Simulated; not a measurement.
System: YN, space group P6_3/mmc, 4 atoms in the cell, h-MgO (five-fold) type, epitaxial (xy) strain −1.4%.

```
Y N
1.0
     3.96301    0.00000    0.00000
    -1.98150    3.43207    0.00000
     0.00000    0.00000    4.94062
Y N
2 2
Direct
  0.33333 0.66667 0.25000
  0.66667 0.33333 0.75000
  0.66667 0.33333 0.25000
  0.33333 0.66667 0.75000
```

Computed with an electronic-structure code: DFT, r2SCAN, plane waves, PAW, no spin polarisation, 12×12×6 k mesh, 500 eV cutoff.

What does the calculation give for the electronic structure?

There is a gap; over the k points computed it is 1.12 eV (indirect; the smallest direct gap is 1.28 eV). The upper group of valence states starts about 3.2 eV under the valence-band top, with a gap beneath it; it holds about 12 electrons a cell.

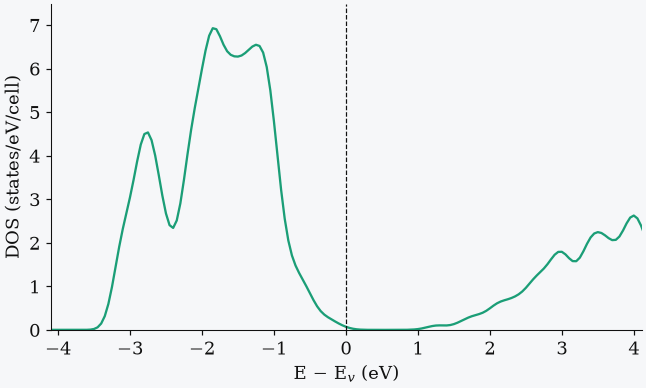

Density of states. Energies are counted from the top of the valence band. The curve is built from the levels of the k mesh with Gaussians 0.3 eV wide, which also blur the band edges.

The r2SCAN single point behind this (4 atoms in its input) needed 13 s (wall time) on 4 threads (processor not recorded). Command: `dft run input.yaml --threads 4 --pin off --max-ram 3686MiB --backend cpu --events-out ev --progress --plain --runs-dir out`. The program was a development build.
